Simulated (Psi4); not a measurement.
**SF₂: property calculation**

The run: property calculation of SF₂ (sulfur difluoride), SMILES FSF. Method and program: B3LYP/def2-TZVP, RKS (Psi4 1.11).

The geometry comes from this level: PBE0-D4/def2-TZVP.

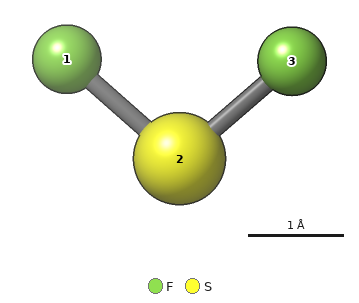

**Figure 1.** The structure as given in the input (ball-and-stick view, seen at a tilt; atoms are numbered from 1 in the order of the input). Bond lengths as drawn: F–S 1.59 Å.

Input file (run.py):
```python
import psi4

psi4.set_memory('1600 MB')
psi4.set_num_threads(1)
psi4.core.set_output_file('psi4.out', False)

mol = psi4.geometry("""
F      0.83174406     2.10978473     0.69050593
S     -1.13759623     0.23910705    -0.59573616
F      0.30583328    -2.34887288    -0.09476977
units bohr
symmetry c1
""")

options = {'puream': True, 'scf_type': 'df', 'dft_radial_points': 99, 'dft_spherical_points': 590, 'df_basis_scf': 'def2-universal-jkfit'}
psi4.set_options(options)

result, w = psi4.energy("b3lyp/def2-TZVP", molecule=mol, return_wfn=True)
psi4.oeprop(w, "DIPOLE", "QUADRUPOLE", "MULLIKEN_CHARGES", "LOWDIN_CHARGES")
print(f'b3lyp/def2-TZVP energy: {result:.10f} Eh')
for k, v in sorted(psi4.core.scalar_variables().items()):
    print(f'{k:45s} {v:18.10f}')
```

Run as:
```bash
python run.py
```

The program's output:
```
=> Loading Basis Set <=

    Name: DEF2-TZVP
    Role: ORBITAL
    Keyword: BASIS

         ---------------------------------------------------------
                                   SCF
                              RKS Reference
                        1 Threads,   1525 MiB Core
         ---------------------------------------------------------

  ==> Geometry <==

    Molecular point group: c1
    Full point group: Cs

    Geometry (in Bohr), charge = 0, multiplicity = 1:

       Center              X                  Y                   Z               Mass
    ------------   -----------------  -----------------  -----------------  -----------------
         F            1.299174766066     2.075317244850     0.000000000000    18.998403162730
         S           -1.045859286469     0.195697558105     0.000000000000    31.972071174400
         F            0.460883027159    -2.404653147599    -0.000000000000    18.998403162730

  Running in c1 symmetry.

  Rotational constants: A =      0.90318  B =      0.30508  C =      0.22805 [cm^-1]
  Rotational constants: A =  27076.60458  B =   9146.00372  C =   6836.68951 [MHz]
  Nuclear repulsion =  113.601141045020285

  Charge       = 0
  Multiplicity = 1
  Electrons    = 34
  Nalpha       = 17
  Nbeta        = 17

  ==> Algorithm <==

  SCF Algorithm Type is DF.
  DIIS enabled.
  MOM disabled.
  Fractional occupation disabled.
  Guess Type is SAD.
  Energy threshold   = 1.00e-06
  Density threshold  = 1.00e-06
  Integral threshold = 1.00e-12

  ==> Primary Basis <==

  Basis Set: DEF2-TZVP
    Blend: DEF2-TZVP
    Number of shells: 35
    Number of basis functions: 99
    Number of Cartesian functions: 114
    Spherical Harmonics?: true
    Max angular momentum: 3

  ==> DFT Potential <==

   => LibXC <=

    Version 7.1.2

   => Composite Functional: B3LYP <=

    B3LYP Hyb-GGA Exchange-Correlation Functional

    Deriv               =              1
    GGA                 =           TRUE
    Meta                =          FALSE

    Exchange Hybrid     =           TRUE
    MP2 Hybrid          =          FALSE

   => Exchange Functionals <=

    0.0800   Slater exchange
    0.7200         Becke 88

   => Exact (HF) Exchange <=

    0.2000               HF

   => Correlation Functionals <=

    0.1900   Vosko, Wilk & Nusair (VWN5_RPA)
    0.8100   Lee, Yang & Parr

   => LibXC Density Thresholds  <==

    XC_HYB_GGA_XC_B3LYP:  1.00E-15

   => Molecular Quadrature <=

    Radial Scheme          =       TREUTLER
    Pruning Scheme         =           NONE
    Nuclear Scheme         =       TREUTLER

    Blocking Scheme        =         OCTREE
    BS radius alpha        =              1
    Pruning alpha          =              1
    Radial Points          =             99
    Spherical Points       =            590
    Total Points           =         167711
    Total Blocks           =           1312
    Max Points             =            256
    Max Functions          =             97
    Weights Tolerance      =       1.00E-15

   => Loading Basis Set <=

    Name: DEF2-UNIVERSAL-JKFIT
    Role: JKFIT
    Keyword: DF_BASIS_SCF

  ==> Integral Setup <==

  DFHelper Memory: AOs need 0.023 GiB; user supplied 0.750 GiB.
  SCF_SUBTYPE=INCORE selected. In-core MEM_DF algorithm will be used.
  Using in-core AOs.

  ==> MemDFJK: Density-Fitted J/K Matrices <==

    J tasked:                   Yes
    K tasked:                   Yes
    wK tasked:                   No
    Memory [MiB]:               767
    Algorithm:                 Core
    Schwarz Cutoff:           1E-12
    Mask sparsity (%):       1.6937
    Fitting Condition:        1E-10

   => Auxiliary Basis Set <=

  Basis Set: DEF2-UNIVERSAL-JKFIT
    Blend: DEF2-UNIVERSAL-JKFIT
    Number of shells: 88
    Number of basis functions: 282
    Number of Cartesian functions: 341
    Spherical Harmonics?: true
    Max angular momentum: 4

  Cached 100.0% of DFT collocation blocks in 0.368 [GiB].

  Minimum eigenvalue in the overlap matrix is 4.8275536300E-03.
  Reciprocal condition number of the overlap matrix is 1.1412703565E-03.
    Using symmetric orthogonalization.

  ==> Pre-Iterations <==

  SCF Guess: Superposition of Atomic Densities via on-the-fly atomic UHF (no occupation information).

   -------------------------
    Irrep   Nso     Nmo
   -------------------------
     A         99      99
   -------------------------
    Total      99      99
   -------------------------

  ==> Iterations <==

                           Total Energy        Delta E     RMS |[F,P]|

   @DF-RKS iter SAD:  -597.75453721596443   -5.97755e+02   0.00000e+00
   @DF-RKS iter   1:  -597.89322037867976   -1.38683e-01   4.89400e-03 DIIS/ADIIS
   @DF-RKS iter   2:  -597.81222427319722    8.09961e-02   6.92294e-03 DIIS/ADIIS
   @DF-RKS iter   3:  -597.94294733444519   -1.30723e-01   1.18479e-03 DIIS/ADIIS
   @DF-RKS iter   4:  -597.94693437739863   -3.98704e-03   8.15057e-05 DIIS
   @DF-RKS iter   5:  -597.94695972487864   -2.53475e-05   1.98294e-05 DIIS
   @DF-RKS iter   6:  -597.94696120972935   -1.48485e-06   2.45824e-06 DIIS
   @DF-RKS iter   7:  -597.94696123456447   -2.48351e-08   7.67637e-07 DIIS
  Energy and wave function converged.

  ==> Post-Iterations <==

   Electrons on quadrature grid:
      Ntotal   =   33.9999996489 ; deviation = -3.511e-07

    Orbital Energies [Eh]
    ---------------------

    Doubly Occupied:

       1A    -88.995990     2A    -24.732417     3A    -24.732410
       4A     -8.059606     5A     -6.026935     6A     -6.022578
       7A     -6.008186     8A     -1.276592     9A     -1.235790
      10A     -0.744440    11A     -0.577435    12A     -0.533697
      13A     -0.517550    14A     -0.471134    15A     -0.456848
      16A     -0.438705    17A     -0.255564

    Virtual:

      18A     -0.071252    19A     -0.031554    20A      0.240049
      21A      0.246096    22A      0.253630    23A      0.323807
      24A      0.344587    25A      0.345459    26A      0.369220
      27A      0.402067    28A      0.439283    29A      0.531020
      30A      0.582944    31A      0.603982    32A      0.606028
      33A      0.645567    34A      0.708074    35A      0.857979
      36A      0.919100    37A      1.376659    38A      1.387908
      39A      1.388719    40A      1.389267    41A      1.459360
      42A      1.462957    43A      1.475560    44A      1.544297
      45A      1.546786    46A      1.554802    47A      1.705659
      48A      1.711975    49A      1.722696    50A      1.933404
      51A      1.996323    52A      2.006200    53A      2.116450
      54A      2.225646    55A      2.318786    56A      2.482517
      57A      2.506848    58A      2.519669    59A      2.569492
      60A      2.613715    61A      2.616450    62A      3.190210
      63A      3.200789    64A      3.222151    65A      3.281282
      66A      3.627122    67A      3.634539    68A      3.874292
      69A      4.217092    70A      6.779125    71A      6.784227
      72A      6.790182    73A      6.816838    74A      6.817644
      75A      6.817751    76A      6.818600    77A      6.828800
      78A      6.829514    79A      6.848233    80A      6.873193
      81A      6.909158    82A      6.932955    83A      6.956355
      84A      8.199022    85A      8.226129    86A      8.236642
      87A      8.237975    88A      8.427083    89A      8.488656
      90A      8.497811    91A      8.543934    92A      8.621028
      93A      8.686911    94A      8.701075    95A      9.084413
      96A      9.211119    97A     18.666763    98A     56.583555
      99A     56.622759

    Final Occupation by Irrep:
              A
    DOCC [    17 ]
    NA   [    17 ]
    NB   [    17 ]

  @DF-RKS Final Energy:  -597.94696123456447

   => Energetics <=

    Nuclear Repulsion Energy =            113.6011410450202845
    One-Electron Energy =               -1054.0713207225121550
    Two-Electron Energy =                 380.1458747015560107
    DFT Exchange-Correlation Energy =     -37.6226562586286306
    Empirical Dispersion Energy =           0.0000000000000000
    VV10 Nonlocal Energy =                  0.0000000000000000
    Total Energy =                       -597.9469612345643554

Computation Completed

Properties will be evaluated at   0.000000,   0.000000,   0.000000 [a0]

Properties computed using the SCF density matrix

 Multipole Moments:

 ------------------------------------------------------------------------------------
     Multipole            Electronic (a.u.)      Nuclear  (a.u.)        Total (a.u.)
 ------------------------------------------------------------------------------------

 L = 1.  Multiply by 2.5417464519 to convert [e a0] to [Debye]
 Dipole X            :          0.4601005           -0.8932284           -0.4331279
 Dipole Y            :         -0.0860947            0.1671378            0.0810431
 Dipole Z            :         -0.0000000            0.0000000           -0.0000000
 Magnitude           :                                                    0.4406447

 ------------------------------------------------------------------------------------

	total time  =          4 seconds =       0.07 minutes

Properties will be evaluated at   0.000000,   0.000000,   0.000000 [a0]
OEProp: No title given, name of density matrix used for the following properties is 'SCF density'

 Multipole Moments:

 ------------------------------------------------------------------------------------
     Multipole            Electronic (a.u.)      Nuclear  (a.u.)        Total (a.u.)
 ------------------------------------------------------------------------------------

 L = 1.  Multiply by 2.5417464519 to convert [e a0] to [Debye]
 Dipole X            :          0.4601005           -0.8932284           -0.4331279
 Dipole Y            :         -0.0860947            0.1671378            0.0810431
 Dipole Z            :         -0.0000000            0.0000000           -0.0000000
 Magnitude           :                                                    0.4406447

 L = 2.  Multiply by 1.3450342976 to convert [e a0^2] to [Debye ang]
 Quadrupole XX       :        -50.3954403           34.6035605          -15.7918798
 Quadrupole XY       :        -11.2284166           11.0166700           -0.2117466
 Quadrupole XZ       :          0.0000000           -0.0000000            0.0000000
 Quadrupole YY       :       -108.3003036           91.4164464          -16.8838572
 Quadrupole YZ       :         -0.0000000            0.0000000           -0.0000000
 Quadrupole ZZ       :        -17.2768764            0.0000000          -17.2768764
 Traceless XX        :          8.2620998           -7.4031085            0.8589913
 Traceless YY        :        -49.6427635           49.4097774           -0.2329860
 Traceless ZZ        :         41.3806637          -42.0066690           -0.6260053

 ------------------------------------------------------------------------------------
  Mulliken Charges: (a.u.)
   Center  Symbol    Alpha    Beta     Spin     Total
       1     F     4.60566  4.60566  0.00000 -0.21131
       2     S     7.78869  7.78869  0.00000  0.42262
       3     F     4.60565  4.60565  0.00000 -0.21131

   Total alpha = 17.00000, Total beta = 17.00000, Total charge = -0.00000

  Lowdin Charges: (a.u.)
   Center  Symbol    Alpha    Beta     Spin     Total
       1     F     4.57294  4.57294  0.00000 -0.14588
       2     S     7.85413  7.85413  0.00000  0.29175
       3     F     4.57294  4.57294  0.00000 -0.14587

  Total alpha = 17.00000, Total beta = 17.00000, Total charge = -0.00000
```

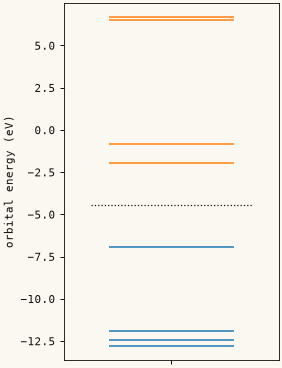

**Figure 2.** Orbital energies near the frontier; the dotted line parts filled from empty levels, and levels within 0.02 eV of each other stand side by side. Highest filled −6.95 eV, lowest empty −1.94 eV, 5.01 eV apart.

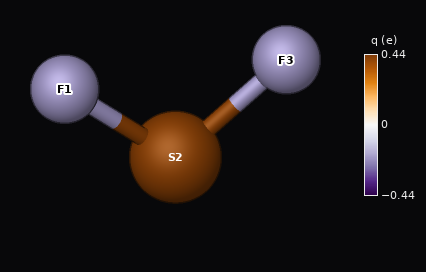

**Figure 3.** Mulliken charges, as the colour of each atom (ball-and-stick view, seen at a tilt; atoms are numbered from 1 in the order of the input). By element: F −0.21 and S +0.42 e.

Results in brief:

| quantity | value |
| --- | --- |
| outcome | converged |
| total energy | −597.946961 hartree |
| basis functions | 99 |
| HOMO | −6.95 eV |
| LUMO | −1.94 eV |
| dipole moment | 1.12 D |
| hardware | 1 thread of Intel Xeon @ 2.70GHz, 189 GiB of memory available, shared host |
| wall time | 6.9 s |
| peak memory | 0.61 GiB |
